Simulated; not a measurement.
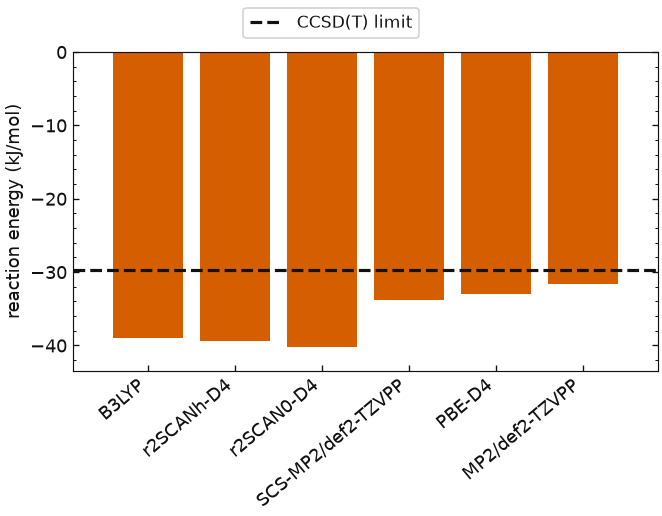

Electronic reaction energy of CHCl₂F (FC(Cl)Cl) + H₂O (O) → CH₂ClFO (OC(F)Cl) + HCl (Cl) (SMILES in brackets) at several levels (functionals in def2-TZVPP unless a basis is named), isolated molecules at PBE0-D4 triple-zeta geometries, minima by their frequencies, no zero-point or thermal terms. The line is frozen-core CCSD(T) at the basis limit (MP2 extrapolated from triple and quadruple zeta, plus CCSD(T) less MP2 in a smaller set). No dispersion term is added to B3LYP. The distance of SCS-MP2/def2-TZVPP and MP2/def2-TZVPP to the limit includes basis error. The limit lies 7.9 kJ/mol from CCSD(T)/def2-TZVPP, so the line itself is uncertain by a part of that.

What do zero-point energy and temperature add?

Zero-point change −1.4 kJ/mol; at 298.15 K and 1 bar the CCSD(T) limit plus thermal terms gives an enthalpy of reaction of −32.2 and a free energy of −29.6 kJ/mol (harmonic PBE0-D4 modes, ideal gas).

What range do the values span, the line included?

From −40.2 kJ/mol (r2SCAN0-D4) to −29.7 kJ/mol (CCSD(T) limit).
